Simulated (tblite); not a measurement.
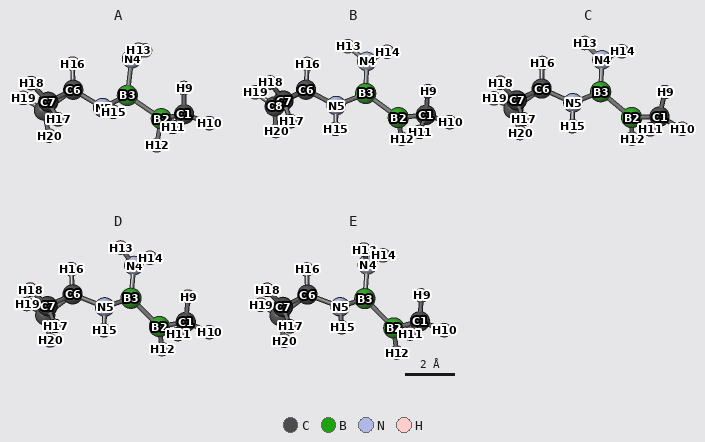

5 geometries from one relaxation of C4H12B2N2, in shuffled order. A ball-and-stick model, seen at a tilt.

Computed with GFN2-xTB geometry optimisation, gas phase in tblite 0.8.0. 

Order the frames from highest to lowest energy.

A, E, D, C, B. They are steps 0, 10, 17, 30, 119, at +52.6 kcal/mol, +15.2 kcal/mol, +6.42 kcal/mol, +1.63 kcal/mol relative to the last. The atom that moves furthest after the best rigid fit is H13 (1.58 Å). Largest moves by element: H 1.58 Å, B 0.37 Å, C 0.34 Å, N 0.21 Å. Among the contacts that change: B3–N5 1.534 → 1.419 Å, B3–N4 1.525 → 1.411 Å, N4–H13 1.052 → 1.005 Å, C7–H18 1.119 → 1.079 Å. Bond angles that change, for instance: B3–N5–C6 113.4° → 130.0°, B3–N4–H13 112.3° → 125.0°, N5–C6–H16 122.1° → 112.7°. Over 119 geometry steps the energy falls by 52.6 kcal/mol.

Timing: the GFN2-xTB geometry optimisation behind this (20 atoms in its input) took 1.3 s of wall time on one thread of Arm Neoverse N1, with a peak memory of 0.18 GiB. The host was shared with other jobs, which can slow a run.
